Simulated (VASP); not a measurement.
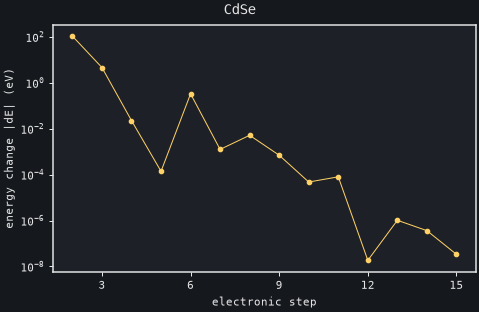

The plot shows the electronic steps of a calculation: energy change |dE|.

CdSe (2 atoms in the cell), run with VASP.

INCAR
```
ENCUT = 520.000000
SIGMA = 0.020000
EDIFF = 1.00e-07
GGA = PE
PREC = Accurate
IBRION = -1
ISIF = 2
ISMEAR = -1
NBANDS = 16
NSW = 0
LASPH = .TRUE.
LCHARG = .FALSE.
LWAVE = .FALSE.
LREAL = .FALSE.
ALGO = Normal
LDAU = .TRUE.
LDAUTYPE = 2
LDAUL = 2 -1
LDAUU = 5.0 0
LDAUJ = 0 0
LMAXMIX = 4
NELM = 87
```

KPOINTS
```
KPOINTS created by Atomic Simulation Environment
0
Gamma
8 8 8
0 0 0
```

POSCAR
```
Cd Se
 1.0000000000000000
     0.0000000000000000    3.1598143944000001    3.1598143944000001
     3.1598143944000001    0.0000000000000000    3.1598143944000001
     3.1598143944000001    3.1598143944000001    0.0000000000000000
 Cd  Se
   1   1
Cartesian
  0.0000000000000000  0.0000000000000000  0.0000000000000000
  1.5799071971999998  1.5799071971999998  1.5799071971999998
```

How did this run end?

It converged, after 15 steps. The energy change falls unevenly and jumps up by a factor of two or more 3 times on the way down, most sharply at step 6 (by about 3 orders of magnitude). The jump at step 6 comes where the charge density, held fixed for the first 5 steps, starts to be updated.

What is the energy change at the start and at the end?

It starts near 100 and ends near 3 × 10⁻⁸ eV.

Run time: the VASP run behind this (2 atoms in its input) took 29 s on one MPI rank of Intel Xeon Platinum 8488C. The command was `mpirun -np 1 vasp_std`. The host was shared with other jobs, which can slow a run.
